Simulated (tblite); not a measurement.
# GFN2-xTB run of CaBr (SMILES [Ca][Br])

What is the electrostatic solvation energy at fixed shape (ddCPCM, ε = 20.7) of CaBr at GFN2-xTB? 

Program for the calculation: tblite 0.8.0.

12 further runs of the same task are left out: 1 for a known fault of the program, 2 that didn't finish, 9 set aside as unsound or not needed.

### 1 Starting point

CaBr: 2 atoms, total charge 0, spin state doublet. SMILES: `[Ca][Br]`. Geometry: a GFN2-xTB relaxation, a rough one for these elements and not checked as a minimum.

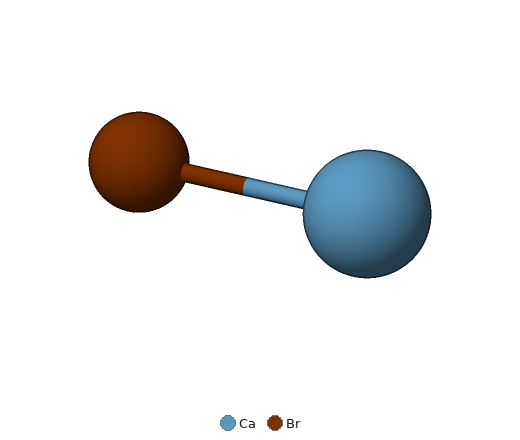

Viewed from a chosen angle; calcium blue, bromine brown.

### 2 Energy and one-electron properties at GFN2-xTB

Contents of start.xyz:

```xyz
2
CaBr
Ca     0.000000     0.000000     0.000000
Br     0.000000     0.000000     2.632710
```

Contents of job.py:

```python
import json
import numpy as np
from tblite.interface import Calculator
from tblite.interface import symbols_to_numbers

symbols = list(map(str, np.loadtxt("start.xyz", skiprows=2, usecols=0, dtype=str, ndmin=1)))
numbers = np.array(symbols_to_numbers(symbols))
positions = np.loadtxt("start.xyz", skiprows=2, usecols=(1, 2, 3), ndmin=2) / 0.529177210903

calc = Calculator("GFN2-xTB", numbers, positions, charge=0, uhf=1)
calc.add("bond-orders")
calc.add("molecular-multipoles")
res = calc.singlepoint()

thr = 0.3
print(f"Total energy: {res.get('energy') * 2625.4996:.8f} kJ/mol")
eps = np.atleast_2d(res.get("orbital-energies")) * 27.211386
occ = np.atleast_2d(res.get("orbital-occupations"))
filled = occ.sum(axis=0) if eps.shape[0] == 1 else occ[0]
homo = np.nonzero(filled > 0.5)[0].max()
print("  MO   occupation   energy/eV")
for i in range(max(0, homo - 4), min(eps.shape[1], homo + 5)):
    print(f"{i + 1:4d} {filled[i]:10.4f} {eps[0, i]:12.4f}")
mu = res.get("dipole") * 2.541746
print(f"|mu|: {np.linalg.norm(mu):.4f} D, components " + " ".join(f"{c:.4f}" for c in mu))
q = res.get("charges")
print("atom     charge    atomic energy/Eh")
for i, (s, e) in enumerate(zip(symbols, res.get("energies"))):
    print(f"{s:<2}{i + 1:<3} {q[i]:9.4f} {e:14.6f}")
bo = res.get("bond-orders")
bo = bo[..., 0] if bo.ndim == 3 else bo
print("Wiberg-Mayer bond orders above {}:".format(thr))
for i in range(len(symbols)):
    for k in range(i):
        if bo[i, k] > thr:
            print(f"  {symbols[k]}{k + 1}-{symbols[i]}{i + 1}  {bo[i, k]:.3f}")
print("traceless quadrupole (xx xy yy xz yz zz, e bohr^2):", np.round(res.get("quadrupole"), 4))
out = {k: np.asarray(res.get(k)).tolist() for k in ("energy", "gradient", "charges", "dipole", "orbital-energies", "orbital-occupations", "bond-orders", "energies", "quadrupole")}
out.update(symbols=symbols, positions=(positions * 0.529177210903).tolist())
json.dump(out, open("results.json", "w"))
```

Launch:

```sh
$ python job.py
```

The log of the run:

```text
------------------------------------------------------------
  cycle        total energy    energy error   density error
------------------------------------------------------------
      1     -4.494388916625  -4.4972391E+00   3.2969972E-01
      2     -4.572008303018  -7.7619386E-02   7.9971394E-01
      3     -4.573197776214  -1.1894732E-03   7.6871208E-01
      4     -4.583178845780  -9.9810696E-03   8.6107778E-02
      5     -4.585019240489  -1.8403947E-03   6.6576096E-02
      6     -4.577038477318   7.9807632E-03   8.5082491E-02
      7     -4.585896652182  -8.8581749E-03   9.4079321E-03
      8     -4.585899579242  -2.9270596E-06   7.0615262E-03
      9     -4.585848011049   5.1568192E-05   9.2560909E-03
     10     -4.585957266639  -1.0925559E-04   1.1204928E-03
     11     -4.585952445462   4.8211768E-06   2.0712353E-03
     12     -4.585956768157  -4.3226952E-06   8.0814501E-04
     13     -4.585957473776  -7.0561841E-07   1.1584098E-04
     14     -4.585957489549  -1.5773364E-08   2.7482564E-05
     15     -4.585957490482  -9.3293551E-10   6.3215465E-07
------------------------------------------------------------

 total:                                   0.002 sec
Total energy: -12040.42955688 kJ/mol
  MO   occupation   energy/eV
   1     2.0000     -21.2375
   2     2.0000     -10.3914
   3     2.0000     -10.0252
   4     2.0000     -10.0252
   5     1.0000      -7.7147
   6     0.0000      -3.4340
   7     0.0000      -3.4340
   8     0.0000      -0.1275
   9     0.0000       0.2421
|mu|: 6.2927 D, components -0.0000 0.0000 -6.2927
atom     charge    atomic energy/Eh
Ca1      0.4691      -0.346129
Br2     -0.4691      -4.239829
Wiberg-Mayer bond orders above 0.3:
traceless quadrupole (xx xy yy xz yz zz, e bohr^2): [  8.4109  -0.       8.4109   0.      -0.     -16.8219]
```

Wall time 0.16 s (1 thread of Arm Neoverse V1, shared host).

Atomic charges (e):

```tsv
atom	Mulliken
Ca1	+0.469
Br2	-0.469
```

### 3 A single-point energy at GFN2-xTB (ddCPCM ε = 20.7)

Contents of script.py:

```python
import json
import numpy as np
from ase import Atom, Atoms
from tblite.ase import TBLite
from ase.units import Debye

molecule = Atoms([
    Atom("Ca", (0.000000, 0.000000, 0.000000)),
    Atom("Br", (0.000000, 0.000000, 2.632710)),
])
start = molecule.get_positions()

molecule.calc = TBLite(method="GFN2-xTB", multiplicity=2, solvation=("ddX", 20.7, "cpcm"))
print(f"E: {molecule.get_potential_energy():.6f} eV")
print(f"Dipole: {np.linalg.norm(molecule.get_dipole_moment()) / Debye:.4f} D")
for a, q in zip(molecule, molecule.get_charges()):
    print(f"{a.symbol}{a.index + 1} {q:+.4f}")
json.dump(dict(energy=molecule.get_potential_energy(), forces=molecule.get_forces().tolist(), dipole=molecule.get_dipole_moment().tolist(), charges=molecule.get_charges().tolist(),
               symbols=molecule.get_chemical_symbols(), start=start.tolist(), final=molecule.positions.tolist()), open("results.json", "w"))
```

Launch:

```sh
$ python script.py
```

The log of the run:

```text
------------------------------------------------------------
  cycle        total energy    energy error   density error
------------------------------------------------------------
      1     -4.548506459280  -4.5513567E+00   3.2969972E-01
      2     -4.588675242182  -4.0168783E-02   6.0710074E-01
      3     -4.590309817187  -1.6345750E-03   5.8549441E-01
      4     -4.600985165071  -1.0675348E-02   6.7646914E-02
      5     -4.602572717337  -1.5875523E-03   4.8479355E-02
      6     -4.601670432214   9.0228512E-04   4.2433833E-02
      7     -4.603342016891  -1.6715847E-03   2.5993306E-03
      8     -4.603221151263   1.2086563E-04   1.1426725E-02
      9     -4.603342223849  -1.2107259E-04   1.3665846E-03
     10     -4.603343031642  -8.0779312E-07   1.4258655E-03
     11     -4.603344163370  -1.1317274E-06   3.0521585E-04
     12     -4.603344227278  -6.3908602E-08   1.2485936E-04
     13     -4.603344227603  -3.2494540E-10   8.0237336E-05
     14     -4.603344232587  -4.9836117E-09   3.0203669E-05
     15     -4.603344233406  -8.1918383E-10   6.5076175E-06
------------------------------------------------------------

 total:                                   0.013 sec
E: -125.263377 eV
Dipole: 6.7395 D
Ca1 +0.5796
Br2 -0.5796
```

Run time: 0.18 s. Hardware: 1 thread of Arm Neoverse V1, shared host.

### 4 Results

Level: GFN2-xTB.

```
                                        quantity        value
                         gas phase: total energy  -4.58596 Eh
                        gas phase: dipole moment       6.29 D
gas phase: HOMO energy (as the program lists it)     -7.71 eV
gas phase: LUMO energy (as the program lists it)     -3.43 eV
             gas phase: largest force on an atom   0.024 eV/Å
                  ddCPCM, ε = 20.7: total energy  -4.60334 Eh
                 ddCPCM, ε = 20.7: dipole moment       6.74 D
      ddCPCM, ε = 20.7: largest force on an atom   0.266 eV/Å
energy change from gas to solvent at fixed shape    -0.473 eV
```

In words: The solvent model (ddCPCM, ε = 20.7) lowers the energy by 0.47 eV (−45.6 kJ/mol) at the same shape. It holds the electrostatic part alone, without cavity or dispersion terms. The largest force (ddCPCM, ε = 20.7) is 0.27 eV/Å: the shape isn't a stationary point for this species at this level.
